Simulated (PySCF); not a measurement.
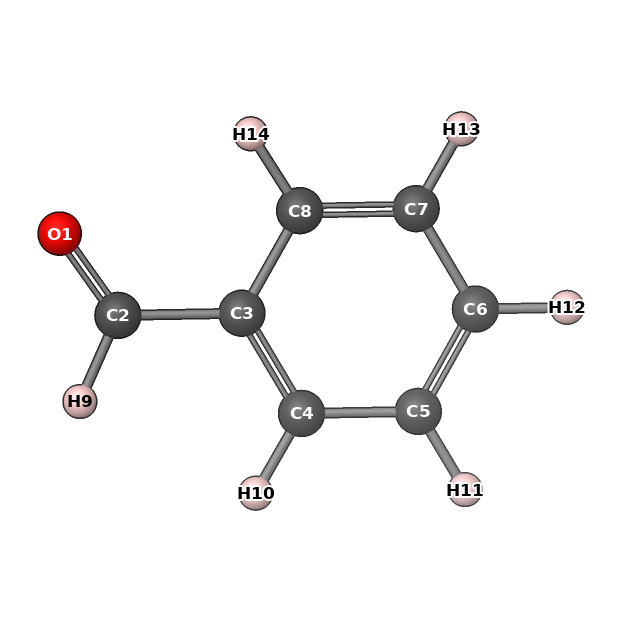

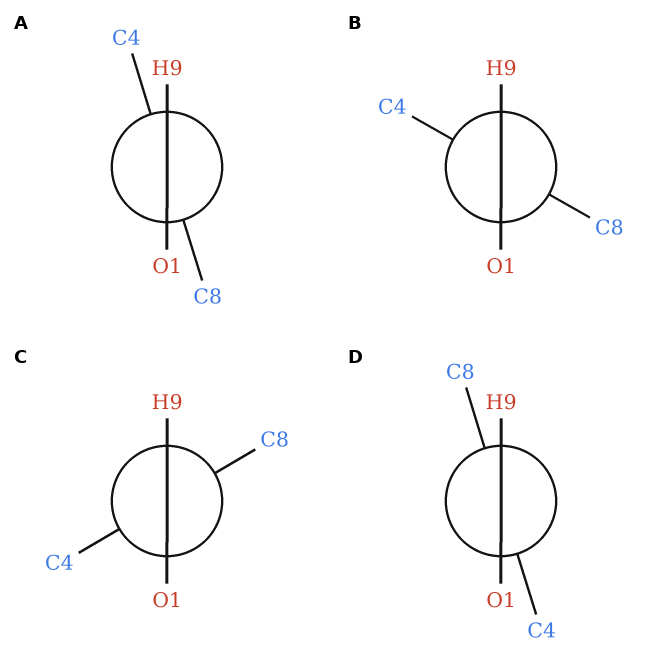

Atoms fade into the background with distance from the viewer. Bonds that would overlap in a projection are set slightly apart. Computed geometry: PBE0-D3(BJ)/def2-SVP optimisation. No frequency run is at hand to confirm it as a minimum.

**Which Newman projection shows the view along C2–C3, with C2 in front?**

A. The torsion angle O1–C2–C3–C4 is 180°, antiperiplanar (anti).

The PBE0-D3(BJ)/def2-SVP geometry optimisation behind this (14 atoms in its input) took 37 s on one thread (processor not recorded).
